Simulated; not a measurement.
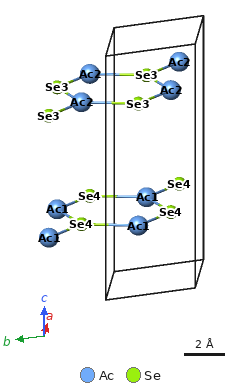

Crystalline AcSe (built on the hBN type) (coarse preliminary run), before the relaxation. The picture is a ball-and-stick view of the cell of the calculation, repeated 2 × 2 × 1 with one cell outlined, seen from a free direction.

Case: volume 70.763 Å^3/atom.

Method: DFT PBEsol, scalar-relativistic, plane waves, PAW.

The input:
```yaml
crystal:
  lattice:
    - [5.0246435091, 0.0, 0.0]
    - [-2.5123217545, 4.3514689238, 0.0]
    - [0.0, 0.0, 12.9457410322]
  atoms:
    - { symbol: Ac, position: [0.3333333333, 0.6666666667, 0.25] }
    - { symbol: Ac, position: [0.6666666667, 0.3333333333, 0.75] }
    - { symbol: Se, position: [0.3333333333, 0.6666666667, 0.75] }
    - { symbol: Se, position: [0.6666666667, 0.3333333333, 0.25] }
basis:
  ecutwfc: 600
  ecutrho_ratio: 5
kpoints:
  mp_grid: { grid: [4, 4, 2] }
hamiltonian:
  xc: pbesol
scf:
  occupations: { method: gaussian, width: 0.05 }
output:
  forces: true
  stress: true
  eigenvalues: true
relax:
  f_tol: 0.04
  max_steps: 40
  cell: { stress_tol: 0.4, fix: [volume] }
```

Question: What does the optimiser find from here?

Answer: Over 1 accepted move (2 points after the start) the energy falls by 16.7 meV per atom. All forces vanish by symmetry, so only the cell relaxes. Pressure: 0.41 GPa at the start and −0.78 GPa at the end. The SCF was repeated once at an unchanged geometry on a basis and grid sized afresh for the cell, which shifted the energy by less than 0.05 meV per atom at most. No atom moves by more than 0.005 Å relative to the cell. The drawn cell changes at constant volume: a = b 5.025 → 5.115 Å (+1.8 %), c 12.946 → 12.490 Å (−3.5 %). Near-neighbour distances that change, for instance: Ac1–Se4 2.901 → 2.953 Å. The space group stays P6_3/mmc (No. 194). The run took about 40 core-seconds on a shared host.

The structure at the end:

```xyz
4
Lattice="5.1154 0.0000 0.0000 -2.5577 4.4301 0.0000 0.0000 0.0000 12.4904" Properties=species:S:1:pos:R:3 pbc="T T T"
Ac    0.0000    2.9534    3.1226
Ac    2.5577    1.4767    9.3678
Se    0.0000    2.9534    9.3678
Se    2.5577    1.4767    3.1226
```

After the run, drawn alike:

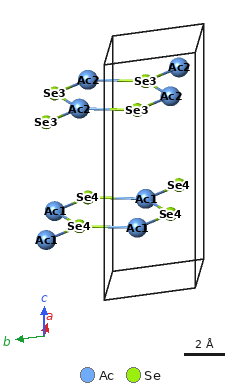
